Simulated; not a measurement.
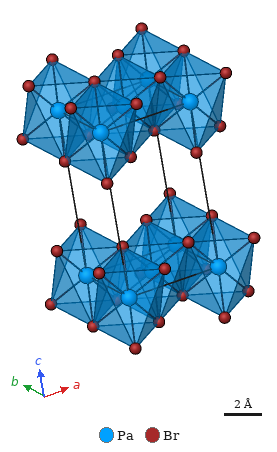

Solid PaBr$_{2}$ (built on the CdCl2 type) (coarse preliminary run), before the relaxation. A polyhedral model of the conventional cell (2 times the calculation's cell), seen from a free direction. Lengths and directions refer to the drawn axes.

Case: volume 41.966 Å^3/atom.

Theory: DFT PBE+U, scalar-relativistic, plane waves, PAW.

Input file:
```yaml
crystal:
  lattice:
    - [1.8759884716, 1.0530505672, 10.6967791474]
    - [-1.8057723402, 1.0425631467, 10.6755574393]
    - [0.0260256931, -2.1511789573, 10.6967791474]
  atoms:
    - { symbol: Pa, position: [0.0, 0.0, 0.0], spin: 1.12 }
    - { symbol: Br, position: [0.2723442595, 0.2565055355, 0.2723442595] }
    - { symbol: Br, position: [0.7276557405, 0.7434944645, 0.7276557405] }
basis:
  ecutwfc: 420
  ecutrho_ratio: 4
kpoints:
  mp_grid: { grid: [6, 6, 6] }
hamiltonian:
  xc: pbe
  hubbard:
    sites:
      - { species: Pa, l: f, u_eff: 3.0, starting_ns: start.occupation_matrices }
    ns_hold: { iters: 6 }
scf:
  occupations: { method: gaussian, width: 0.05 }
  lower_state_search: "off"
output:
  forces: true
  stress: true
  eigenvalues: true
  populations: true
magnetization:
  spin_polarized: true
relax:
  f_tol: 0.01
  max_steps: 40
  cell: { stress_tol: 0.1, fix: [volume] }
```

> Where does the relaxation end?

The atoms keep their places relative to the cell (all moves are under 0.005 Å). The drawn cell changes at constant volume: a 6.367 → 6.349 Å (−0.3 %), b 3.700 → 3.692 Å (−0.2 %), c 10.877 → 10.927 Å (+0.5 %). The space group stays C2/m (No. 12). The energy falls by 0.3 meV per atom in 2 accepted moves (3 points after the start). The largest force component goes from 0.037 to 0.0085 eV/Å. The pressure goes from −0.08 to −0.08 GPa. The SCF was repeated once at an unchanged geometry on a basis and grid sized afresh for the cell, which shifted the energy by less than 0.05 meV per atom at most.

The structure at the end:

```
CELL_PARAMETERS angstrom
1.87022 1.05206 10.74740
-1.80221 1.04050 10.72653
0.02399 -2.14569 10.74740
ATOMIC_POSITIONS crystal
Pa 0.00000 0.00000 0.00000
Br 0.27260 0.25606 0.27260
Br 0.72740 0.74394 0.72740
```

Time and hardware: the PBE+U fixed-volume relaxation behind this (3 atoms in its input) needed 2.4 min (wall time) on 2 threads (processor not recorded). The program was a development build.
